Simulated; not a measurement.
**Mg on Zr(0001): change of the work function**

Aim: the work function of Zr(0001) at several coverages of Mg (fcc site), and the dipole that each adsorbate carries.

Main program and level: unnamed code; plane-wave DFT, PBEsol, built-in PAW.

## Step 1: Starting point

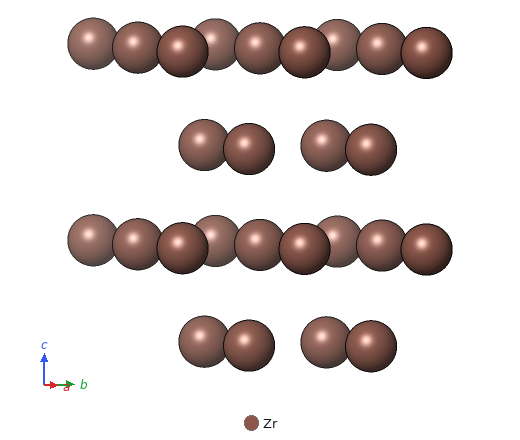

The starting structure, seen from the side, with the c axis up (zirconium brown). 2×2×1 cells are drawn. Some periodic images of atoms are drawn too.

The cell holds 4 atoms: 4 Zr. Its edges and angles: a = 3.230 Å, b = 3.230 Å, c = 25.718 Å, α = 90.0°, β = 90.0°, γ = 60.0°. Vacuum lies along c.

## Step 2: The clean slab

The bare slab comes first, as the zero from which every change is counted. The two lowest layers are held at bulk places and the upper ones relax. The dipole correction removes the false field that a one-sided slab makes across the periodic vacuum, so each face gets a flat vacuum level of its own.

Contents of input.yaml:

```yaml
crystal:
  lattice:
    - [3.23, 0.0, 0.0]
    - [1.615, 2.7972620542, 0.0]
    - [0.0, 0.0, 25.718085]
  atoms:
    - { symbol: Zr, position: [0.6666666667, 0.6666666667, 0.3499482951] }
    - { symbol: Zr, position: [0.0, 0.0, 0.449982765] }
    - { symbol: Zr, position: [0.6666666667, 0.6666666667, 0.550017235] }
    - { symbol: Zr, position: [0.0, 0.0, 0.6500517049] }
kpoints:
  mp_grid: { grid: [11, 11, 1] }
hamiltonian:
  xc: pbesol
scf:
  occupations: { method: fermi_dirac, width: 0.1 }
  convergence: { dr2_threshold: 1.0e-08 }
efield:
  axis: 3
  dipole_correction: true
  ramp_position: 0.97
  ramp_width: 0.06
relax:
  f_tol: 0.02
  max_steps: 60
  constraints: [{ sites: [0, 1] }]
output:
  write_potential: true
  write_density: true
  volumetric_format: npy
```

The run is started by

```bash
dft run input.yaml --threads 4 --pin off --max-ram 12288MiB --backend cpu --events-out ev --progress --plain --runs-dir out
```

Numbers of over 12 decimals in the logs are rounded to 6 here.

Log:

```text
Engine: dft, aarch64-unknown-linux-gnu
Pseudopotentials: kind: paw
Pseudopotential: Zr, paw, valence charge 12, recommended cutoff 420 eV (normal), Zr.paw
Functional definition: PBEsol
  exchange = pbesol_x
  correlation = pbesol_c
Crystal: 4 atoms, lattice volume = 232.367 Å³
Basis set: ecut = 420 eV, 4609 PW (Γ), exchange–correlation on 48×48×360 points (8 copies of the dense FFT grid, shifted against one another)
Bands: 29, of which v1, the nominal top of the filled ones, is band 24 counted from 1 (23 counted from 0)
Symmetry: 6 space group operations
k-points: 16 of 121 (time reversal used)
Non-local potential: Zr, projectors of the file, l = 0: 3, l = 1: 2, l = 2: 2, l = 3: 2
PAW form: soft (Blöchl's): semilocal exchange-correlation on the pseudo side does not see the compensation charge
PAW frozen core: Zr, regenerated for the run's functional, and the local potential with it (the file was generated under x = pbe(κ = 0.804, μ = 0.219515), c = pbe(β = 0.066725))
PAW one-centre angular grid: Zr, 590 points (default); XC on 64 Gauss nodes
Initial density: superposition of atomic densities (neutral atoms: chi_scale 0, normalization atom), corrected by the library's trained network
Initial wavefunctions: pseudopotential atomic-orbital guess
Functional: x = pbesol(κ = 0.804, μ = 0.123457), c = pbesol(β = 0.046)
SCF iter   1: F=—  HF=-16512.516177 eV  |F-HF|=—  |Δ(HF+E_count)|=         —  Δρ=5.02e-3  dr2=7.62e-1  ethr=1.77e-3  p=-0.000 e·Å  D=-3.08e-14 V/Å  ΔV_dip=0.00 eV  dr2_dipole=3.66e-6  V_vac-E_F(+/−)=4.24/4.24 eV  ⟨swp⟩=6.1  Hψ=4517  notcnv=0
efield: sawtooth ramp at fractional position 0.9700 (set: `efield.ramp_position`, or a place that a band, a saddle search or an elastic batch's reference lends), width 0.0600; the density the first Hamiltonian is built on has a dipole p = -0.000 e·Å; the dipole correction subtracts the counter field D = -3.08e-14 V/Å, which shifts the + side's vacuum level by +0.00 eV against the − side's; the planar-averaged density in the ramp window peaks in size at 2.6e-5 e/Å³
automatic band count: the SCF goes on with 34 bands, as 29 were too few: the levels above may hold too much charge
preconditioner: auto → LDOS  [metal: Δε(μ)=0.010 eV  Ē_g=3.179 eV  σ=0.100 eV  W_gap=0.03  n_scr=16 (ndim 8)  ℏωp=9.7 eV  f_vac=0.521  D(μ)=7.07/eV (n_scr^D=48)  β→1.0]
SCF iter   2: F=—  HF=-16512.500815 eV  |F-HF|=—  |Δ(HF+E_count)|=   1.54e-2  Δρ=1.23e-3  dr2=1.72e-2  ethr=1.59e-3  p=0.000 e·Å  D=5.31e-5 V/Å  ΔV_dip=-0.00 eV  dr2_dipole=2.78e-6  V_vac-E_F(+/−)=4.24/4.24 eV  ⟨swp⟩=1.0  Hψ=672  notcnv=0
SCF iter   3: F=—  HF=-16512.500546 eV  |F-HF|=—  |Δ(HF+E_count)|=   2.70e-4  Δρ=4.06e-4  dr2=2.54e-3  ethr=3.58e-5  p=0.000 e·Å  D=1.78e-5 V/Å  ΔV_dip=-0.00 eV  dr2_dipole=1.86e-7  V_vac-E_F(+/−)=4.26/4.26 eV  ⟨swp⟩=1.3  Hψ=617  notcnv=0
SCF iter   4: F=—  HF=-16512.500544 eV  |F-HF|=—  |Δ(HF+E_count)|=   2.26e-6  Δρ=1.12e-4  dr2=6.31e-5  ethr=5.29e-6  p=0.000 e·Å  D=8.96e-6 V/Å  ΔV_dip=-0.00 eV  dr2_dipole=1.60e-10  V_vac-E_F(+/−)=4.25/4.25 eV  ⟨swp⟩=1.4  Hψ=631  notcnv=0
SCF iter   5: F=—  HF=-16512.500554 eV  |F-HF|=—  |Δ(HF+E_count)|=   1.06e-5  Δρ=3.87e-5  dr2=4.77e-6  ethr=1.31e-7  p=0.000 e·Å  D=5.24e-6 V/Å  ΔV_dip=-0.00 eV  dr2_dipole=1.01e-9  V_vac-E_F(+/−)=4.25/4.25 eV  ⟨swp⟩=2.3  Hψ=783  notcnv=0
SCF iter   6: F=—  HF=-16512.500421 eV  |F-HF|=—  |Δ(HF+E_count)|=   1.33e-4  Δρ=1.31e-5  dr2=7.39e-7  ethr=9.94e-9  p=0.000 e·Å  D=2.84e-6 V/Å  ΔV_dip=-0.00 eV  dr2_dipole=5.85e-11  V_vac-E_F(+/−)=4.26/4.26 eV  ⟨swp⟩=2.0  Hψ=773  notcnv=0
SCF iter   7: F=—  HF=-16512.500421 eV  |F-HF|=—  |Δ(HF+E_count)|=   3.53e-7  Δρ=4.53e-6  dr2=7.22e-8  ethr=1.54e-9  p=0.000 e·Å  D=1.54e-6 V/Å  ΔV_dip=-0.00 eV  dr2_dipole=1.71e-13  V_vac-E_F(+/−)=4.26/4.26 eV  ⟨swp⟩=2.0  Hψ=776  notcnv=0
SCF iter   8: F=-16512.500422 eV  HF=-16512.500422 eV  |F-HF|=2.30e-8  |Δ(HF+E_count)|=   6.60e-8  Δρ=1.14e-6  dr2=6.42e-9  ethr=2.08e-11  p=0.000 e·Å  D=8.09e-7 V/Å  ΔV_dip=-0.00 eV  dr2_dipole=1.82e-13  V_vac-E_F(+/−)=4.26/4.26 eV  ⟨swp⟩=9.6  Hψ=3540  notcnv=0
SCF 1 converged in 8 iterations: F = -16512.500422 eV  dr2 = 6.42e-9
  greatest PAW one-centre occupation: 0.997 electrons in one spin orbital (limit 2), on the Zr atom at site 0 (counted from 0), in its partial waves of l = 0
relax step   1: F+E_penalty+E_count = -16512.50042157 eV  Δ(F+E_penalty+E_count) = +0.000e0 eV  max|allowed force component| = 6.181e-1 eV/Å  Δτ_max = 0.0000 Å  (8 SCF iters, accepted)
Bands: 34, of which v1, the nominal top of the filled ones, is band 24 counted from 1 (23 counted from 0)
Initial density: handed on by an earlier stage of this run
Initial wavefunctions: those handed on with the density
iter 1 solved again at ethr=3.02e-3 eV; its pass at ethr=3.10e-3 eV (dr2=1.45e0 eV) is discarded
SCF iter   1: F=—  HF=-16512.679303 eV  |F-HF|=—  |Δ(HF+E_count)|=         —  Δρ=8.45e-3  dr2=1.69e0  ethr=3.02e-3  p=0.000 e·Å  D=8.32e-7 V/Å  ΔV_dip=-0.00 eV  dr2_dipole=6.96e-2  V_vac-E_F(+/−)=4.27/4.27 eV  ⟨swp⟩=1.0  Hψ=2118  notcnv=0
efield: sawtooth ramp at fractional position 0.9700 (set: `efield.ramp_position`, or a place that a band, a saddle search or an elastic batch's reference lends), width 0.0600; the density the first Hamiltonian is built on has a dipole p = 0.000 e·Å; the dipole correction subtracts the counter field D = 8.32e-7 V/Å, which shifts the + side's vacuum level by -0.00 eV against the − side's; the planar-averaged density in the ramp window peaks in size at 3.6e-7 e/Å³
preconditioner: auto → LDOS  [metal: Δε(μ)=0.023 eV  Ē_g=3.276 eV  σ=0.100 eV  W_gap=0.06  n_scr=16 (ndim 8)  ℏωp=9.7 eV  f_vac=0.531  D(μ)=6.12/eV (n_scr^D=16)  β→1.0]
SCF iter   2: F=—  HF=-16512.585764 eV  |F-HF|=—  |Δ(HF+E_count)|=   9.35e-2  Δρ=5.17e-3  dr2=3.94e-1  ethr=3.02e-3  p=0.017 e·Å  D=1.29e-2 V/Å  ΔV_dip=-0.33 eV  dr2_dipole=3.83e-2  V_vac-E_F(+/−)=3.93/4.26 eV  ⟨swp⟩=2.5  Hψ=838  notcnv=0
SCF iter   3: F=—  HF=-16512.551439 eV  |F-HF|=—  |Δ(HF+E_count)|=   3.43e-2  Δρ=1.56e-3  dr2=2.42e-2  ethr=8.21e-4  p=0.006 e·Å  D=5.05e-3 V/Å  ΔV_dip=-0.13 eV  dr2_dipole=8.30e-4  V_vac-E_F(+/−)=4.14/4.27 eV  ⟨swp⟩=2.1  Hψ=940  notcnv=0
SCF iter   4: F=—  HF=-16512.548348 eV  |F-HF|=—  |Δ(HF+E_count)|=   3.09e-3  Δρ=4.12e-4  dr2=2.06e-3  ethr=5.03e-5  p=0.006 e·Å  D=4.65e-3 V/Å  ΔV_dip=-0.12 eV  dr2_dipole=7.88e-4  V_vac-E_F(+/−)=4.15/4.27 eV  ⟨swp⟩=2.3  Hψ=858  notcnv=0
[...]
SCF iter   2: F=—  HF=-16512.566884 eV  |F-HF|=—  |Δ(HF+E_count)|=   1.19e-2  Δρ=1.46e-3  dr2=1.91e-2  ethr=7.96e-4  p=0.001 e·Å  D=8.96e-4 V/Å  ΔV_dip=-0.02 eV  dr2_dipole=4.15e-8  V_vac-E_F(+/−)=4.24/4.27 eV  ⟨swp⟩=1.9  Hψ=734  notcnv=0
SCF iter   3: F=—  HF=-16512.565120 eV  |F-HF|=—  |Δ(HF+E_count)|=   1.76e-3  Δρ=6.38e-4  dr2=3.75e-3  ethr=3.99e-5  p=0.002 e·Å  D=1.73e-3 V/Å  ΔV_dip=-0.04 eV  dr2_dipole=4.24e-5  V_vac-E_F(+/−)=4.22/4.26 eV  ⟨swp⟩=2.0  Hψ=873  notcnv=0
SCF iter   4: F=—  HF=-16512.564491 eV  |F-HF|=—  |Δ(HF+E_count)|=   6.30e-4  Δρ=1.26e-4  dr2=7.81e-5  ethr=7.81e-6  p=0.002 e·Å  D=1.31e-3 V/Å  ΔV_dip=-0.03 eV  dr2_dipole=3.18e-6  V_vac-E_F(+/−)=4.23/4.26 eV  ⟨swp⟩=2.0  Hψ=729  notcnv=0
SCF iter   5: F=—  HF=-16512.564491 eV  |F-HF|=—  |Δ(HF+E_count)|=   1.52e-7  Δρ=3.98e-5  dr2=1.28e-5  ethr=1.63e-7  p=0.001 e·Å  D=1.06e-3 V/Å  ΔV_dip=-0.03 eV  dr2_dipole=5.05e-7  V_vac-E_F(+/−)=4.24/4.26 eV  ⟨swp⟩=2.0  Hψ=814  notcnv=0
SCF iter   6: F=—  HF=-16512.564490 eV  |F-HF|=—  |Δ(HF+E_count)|=   8.83e-7  Δρ=1.11e-5  dr2=1.20e-6  ethr=2.67e-8  p=0.001 e·Å  D=1.00e-3 V/Å  ΔV_dip=-0.03 eV  dr2_dipole=2.32e-9  V_vac-E_F(+/−)=4.24/4.26 eV  ⟨swp⟩=2.6  Hψ=814  notcnv=0
SCF iter   7: F=—  HF=-16512.564358 eV  |F-HF|=—  |Δ(HF+E_count)|=   1.32e-4  Δρ=3.52e-6  dr2=1.06e-7  ethr=2.50e-9  p=0.001 e·Å  D=9.53e-4 V/Å  ΔV_dip=-0.02 eV  dr2_dipole=1.50e-8  V_vac-E_F(+/−)=4.24/4.26 eV  ⟨swp⟩=2.2  Hψ=748  notcnv=0
SCF iter   8: F=—  HF=-16512.564358 eV  |F-HF|=—  |Δ(HF+E_count)|=   1.63e-8  Δρ=1.19e-6  dr2=1.65e-8  ethr=2.08e-11  p=0.001 e·Å  D=9.41e-4 V/Å  ΔV_dip=-0.02 eV  dr2_dipole=1.66e-9  V_vac-E_F(+/−)=4.24/4.26 eV  ⟨swp⟩=9.6  Hψ=3606  notcnv=0
SCF iter   9: F=-16512.564358 eV  HF=-16512.564358 eV  |F-HF|=6.48e-10  |Δ(HF+E_count)|=   7.28e-9  Δρ=3.87e-7  dr2=9.54e-10  ethr=2.08e-11  p=0.001 e·Å  D=9.30e-4 V/Å  ΔV_dip=-0.02 eV  dr2_dipole=1.62e-10  V_vac-E_F(+/−)=4.24/4.26 eV  ⟨swp⟩=8.8  Hψ=3133  notcnv=0
SCF 3 converged in 9 iterations: F = -16512.564358 eV  dr2 = 9.54e-10
relax step   3: F+E_penalty+E_count = -16512.56435794 eV  Δ(F+E_penalty+E_count) = -1.620e-2 eV  max|allowed force component| = 4.379e-2 eV/Å  Δτ_max = 0.0515 Å  (9 SCF iters, accepted)
SCF iter   1: F=—  HF=-16512.566198 eV  |F-HF|=—  |Δ(HF+E_count)|=         —  Δρ=1.15e-3  dr2=6.64e-2  ethr=1.21e-3  p=0.001 e·Å  D=9.30e-4 V/Å  ΔV_dip=-0.02 eV  dr2_dipole=1.22e-2  V_vac-E_F(+/−)=4.24/4.26 eV  ⟨swp⟩=2.1  Hψ=898  notcnv=0
efield: sawtooth ramp at fractional position 0.9700 (set: `efield.ramp_position`, or a place that a band, a saddle search or an elastic batch's reference lends), width 0.0600; the density the first Hamiltonian is built on has a dipole p = 0.001 e·Å; the dipole correction subtracts the counter field D = 9.30e-4 V/Å, which shifts the + side's vacuum level by -0.02 eV against the − side's; the planar-averaged density in the ramp window peaks in size at 4.9e-7 e/Å³
preconditioner: auto → LDOS  [metal: Δε(μ)=0.050 eV  Ē_g=3.219 eV  σ=0.100 eV  W_gap=0.12  n_scr=16 (ndim 8)  ℏωp=9.7 eV  f_vac=0.525  D(μ)=6.46/eV (n_scr^D=18)  β→1.0]
SCF iter   2: F=—  HF=-16512.564950 eV  |F-HF|=—  |Δ(HF+E_count)|=   1.25e-3  Δρ=3.47e-4  dr2=2.67e-3  ethr=1.38e-4  p=0.001 e·Å  D=4.79e-4 V/Å  ΔV_dip=-0.01 eV  dr2_dipole=1.03e-6  V_vac-E_F(+/−)=4.25/4.27 eV  ⟨swp⟩=1.0  Hψ=672  notcnv=0
SCF iter   3: F=—  HF=-16512.564876 eV  |F-HF|=—  |Δ(HF+E_count)|=   7.43e-5  Δρ=1.19e-4  dr2=2.55e-4  ethr=5.57e-6  p=0.001 e·Å  D=8.30e-4 V/Å  ΔV_dip=-0.02 eV  dr2_dipole=3.32e-5  V_vac-E_F(+/−)=4.24/4.26 eV  ⟨swp⟩=1.4  Hψ=551  notcnv=0
SCF iter   4: F=—  HF=-16512.564851 eV  |F-HF|=—  |Δ(HF+E_count)|=   2.45e-5  Δρ=2.78e-5  dr2=1.04e-5  ethr=5.31e-7  p=0.001 e·Å  D=8.58e-4 V/Å  ΔV_dip=-0.02 eV  dr2_dipole=7.65e-7  V_vac-E_F(+/−)=4.24/4.26 eV  ⟨swp⟩=2.0  Hψ=713  notcnv=0
SCF iter   5: F=—  HF=-16512.564840 eV  |F-HF|=—  |Δ(HF+E_count)|=   1.11e-5  Δρ=9.60e-6  dr2=7.22e-7  ethr=2.16e-8  p=0.001 e·Å  D=9.29e-4 V/Å  ΔV_dip=-0.02 eV  dr2_dipole=2.56e-8  V_vac-E_F(+/−)=4.24/4.26 eV  ⟨swp⟩=2.4  Hψ=870  notcnv=0
SCF iter   6: F=—  HF=-16512.564712 eV  |F-HF|=—  |Δ(HF+E_count)|=   1.29e-4  Δρ=3.28e-6  dr2=9.97e-8  ethr=1.50e-9  p=0.001 e·Å  D=9.74e-4 V/Å  ΔV_dip=-0.03 eV  dr2_dipole=4.80e-9  V_vac-E_F(+/−)=4.24/4.26 eV  ⟨swp⟩=2.2  Hψ=767  notcnv=0
SCF iter   7: F=—  HF=-16512.564712 eV  |F-HF|=—  |Δ(HF+E_count)|=   4.10e-8  Δρ=1.32e-6  dr2=1.01e-8  ethr=2.08e-10  p=0.001 e·Å  D=1.01e-3 V/Å  ΔV_dip=-0.03 eV  dr2_dipole=4.01e-10  V_vac-E_F(+/−)=4.24/4.26 eV  ⟨swp⟩=2.1  Hψ=700  notcnv=0
SCF iter   8: F=-16512.564712 eV  HF=-16512.564712 eV  |F-HF|=3.55e-9  |Δ(HF+E_count)|=   4.45e-9  Δρ=4.78e-7  dr2=1.23e-9  ethr=2.08e-11  p=0.001 e·Å  D=1.02e-3 V/Å  ΔV_dip=-0.03 eV  dr2_dipole=6.35e-11  V_vac-E_F(+/−)=4.24/4.26 eV  ⟨swp⟩=8.9  Hψ=3307  notcnv=0
SCF 4 converged in 8 iterations: F = -16512.564712 eV  dr2 = 1.23e-9
relax step   4: F+E_penalty+E_count = -16512.56471172 eV  Δ(F+E_penalty+E_count) = -3.538e-4 eV  max|allowed force component| = 1.640e-3 eV/Å  Δτ_max = 0.0164 Å  (8 SCF iters, accepted)
NSCF: frozen V_eff on 16 k-points
the band table was solved once a step of the walk had ended and its energy, with any forces and stress, was formed, with the checks that follow a solve (2491 applications of the Hamiltonian). They found nothing against the state; the energy, forces and stress were not computed again (output.eigenvalues in the input reference)
SCF converged after 8 iterations
Free energy (F): -16512.564712 eV
Harris-Foulkes:  -16512.564712 eV  (|F-HF|=3.55e-9)
Internal energy: -16512.352290 eV  (E = F + TS)
E sigma→0 (E₀):  -16512.458501 eV
Entropy (-TS):   -0.212422 eV (-53.105 meV/atom)
Fermi energy:    3.109797 eV
Dipole field:    D = 0.001011 V/Å  (p = 0.001298 e·Å, saw-weighted, corrected)
Work function:   Φ+ = 4.2368 eV   Φ− = 4.2628 eV
Levels:          The Fermi level and band energies are counted from a zero that moves with the ramp; work functions are not
--- Per-component energies (eV) ---
  E_band       = -905.833061
  E_kinetic    = 1326.469249
  E_local      = -39803.438626  (includes V_loc(G=0)·N_el)
  E_nonlocal   = 330.568841
  E_hartree    = 19162.019182
  E_xc         = -637.667859
  E_vxc        = -755.869582  (∫ρ·V_xc dr)
  E_paw        = -11601.196082  (= ΣΔE_a)
  E_vpaw       = -327.604252  (= ΣTr[D̂ρ^β])
  E_aug_tail   = 0.000093  (compensation charges beyond the density's cutoff)
  E_efield     = 0.000001  (sawtooth field / dipole correction)
  E_vefield    = 0.001433  (∫n·V_field dr)
  E_ewald      = 14710.230029
  E_core_change = 0.662882  (= ΣΔE_core)
  E_smearing   = -0.212422  (= −TS)
  E_closure    = -0.000000  (closes the sum)
  Σ components = -16512.564712   (vs F -16512.564712, Δ=0.00e0)
--- Forces (eV/Å), atoms counted from 1 ---
  atom   1  Zr     0.00000000    -0.00000000     0.65324197
  atom   2  Zr    -0.00000000     0.00000000    -0.65060740
  atom   3  Zr     0.00000000    -0.00000000    -0.00098523
  atom   4  Zr    -0.00000000     0.00000000    -0.00163951
  max |Σ_I F_I| component: 9.84e-6 eV/Å
--- Band table (eV; the first three rows and the last of 16) ---
  k-point 0: bands = [... 20 lower, 2.8990, 3.1725, 3.6980, 3.8280, 3.8280, 3.8968, 3.9295, 3.9295, ... 6 higher]
  k-point 1: bands = [... 20 lower, 2.7726, 3.1381, 3.4051, 3.5009, 3.6939, 3.8554, 3.9979, 4.1044, ... 6 higher]
  k-point 2: bands = [... 20 lower, 2.3923, 2.7055, 2.8673, 3.1611, 3.3356, 3.5508, 3.9662, 4.2113, ... 6 higher]
  k-point 15: bands = [... 20 lower, 1.8909, 2.3434, 2.4426, 2.9561, 3.0690, 3.3814, 3.3852, 3.5092, ... 6 higher]
--- Relaxed structure (4 steps of the walk, 4 accepted, 0 SCFs on fresh bases) ---
  F+E_penalty+E_count = -16512.56471172 eV   max|allowed force component| = 1.640e-3 eV/Å
  atoms:
    - { symbol: Zr, position: [0.666667, 0.666667, 0.3499482951] }
    - { symbol: Zr, position: [0.0, 0.0, 0.449982765] }
    - { symbol: Zr, position: [0.666667, 0.666667, 0.551329] }
    - { symbol: Zr, position: [-5.948635881291786e-18, -2.006893370629376e-18, 0.644153] }
```

The job ended after 10 s (4 threads of Arm Neoverse V2, shared host; peak memory 0.56 GiB; 37 s of CPU time).

The steps of the relaxation:

| step | energy less that of the first step (eV) | largest force component (eV/Å) |
| --- | --- | --- |
| 1 | 0.0000 | 0.6181 |
| 2 | -0.0477 | 0.4829 |
| 3 | -0.0639 | 0.0438 |
| 4 | -0.0643 | 0.0016 |

The run keeps the 6 symmetry operations that it works with, so distortions that break them were not tested.

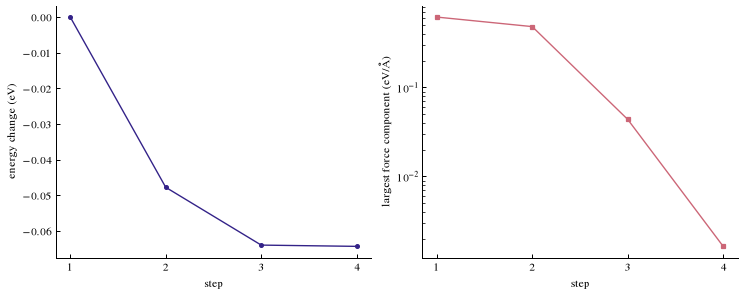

Energy and largest force along the relaxation.

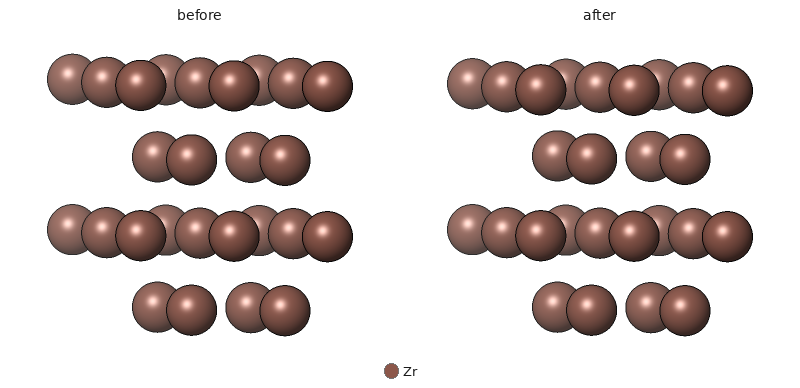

The structure before and after the relaxation, drawn at the same scale.

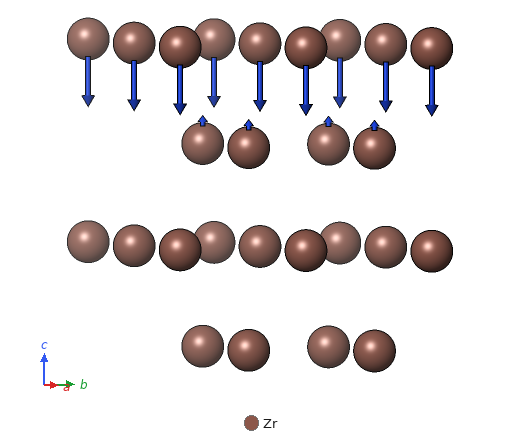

Displacements in the relaxation, exaggerated; the longest in the cell stands for 0.15 Å. 2×2×1 cells are drawn. Some periodic images of atoms are drawn too.

The atoms that moved most (Å):

| atom | dx | dy | dz | length |
| --- | --- | --- | --- | --- |
| Zr4 | 0.000 | 0.000 | -0.152 | 0.152 |
| Zr3 | 0.000 | 0.000 | 0.034 | 0.034 |

Final coordinates:

```xyz
4
Lattice="3.2300 0.0000 0.0000 1.6150 2.7973 0.0000 0.0000 0.0000 25.7181" Properties=species:S:1:pos:R:3
Zr    3.2300    1.8648    9.0000
Zr    0.0000    0.0000   11.5727
Zr    3.2300    1.8648   14.1791
Zr    0.0000    0.0000   16.5664
```

This step gave:

```yaml
energy_at_zero_smearing: -16512.4585 eV
work_function_upper_face: 4.237 eV
work_function_lower_face: 4.263 eV
dipole_along_the_normal: 0.001298 e·Å
step_between_the_vacuum_levels: -0.02601 eV
```

Running mean over 2.573 Å of the planar mean; the ramp of the sawtooth is left out. The electron's electrostatic potential energy less the Fermi level by z:

| z (Å) | electron's electrostatic potential energy less the Fermi level (eV) |
| --- | --- |
| 4 | 4.26 |
| 5 | 4.24 |
| 6 | 4.01 |
| 7 | 2.24 |
| 8 | -5.05 |
| 9 | -8.36 |
| 10 | -8.22 |
| 11 | -8.18 |
| 12 | -8.17 |
| 13 | -8.00 |
| 14 | -8.23 |
| 15 | -9.33 |
| 16 | -9.06 |
| 17 | -7.85 |
| 18 | -1.46 |
| 19 | 3.41 |
| 20 | 4.14 |
| 21 | 4.23 |
| 22 | 4.24 |

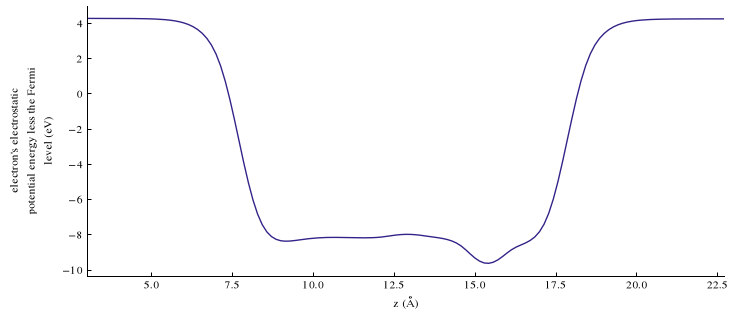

Electron's electrostatic potential energy less the Fermi level, plotted against z.

The relaxation took 4 steps and lowered the energy by 0.064 eV; the largest force on the free atoms ends at 0.0016 eV/Å.

The work function of the upper face is 4.24 eV.

(Part 1 of 6 ends here.)

[Logs are printed without paths, hosts, clocks, repeated set-up lines and the standing remarks that a program may print on its own settings, such as how far it seeks lower states.]

[Hosts, paths, dates, database ids (printed as entryN), source tags and the programs' standing remarks are cut or masked in the printed files.]

[Maps of the electrostatic potential energy from the program leave out the sawtooth potential of an applied field or a dipole correction, so their vacuum need not be flat; planar profiles and work functions include it.]
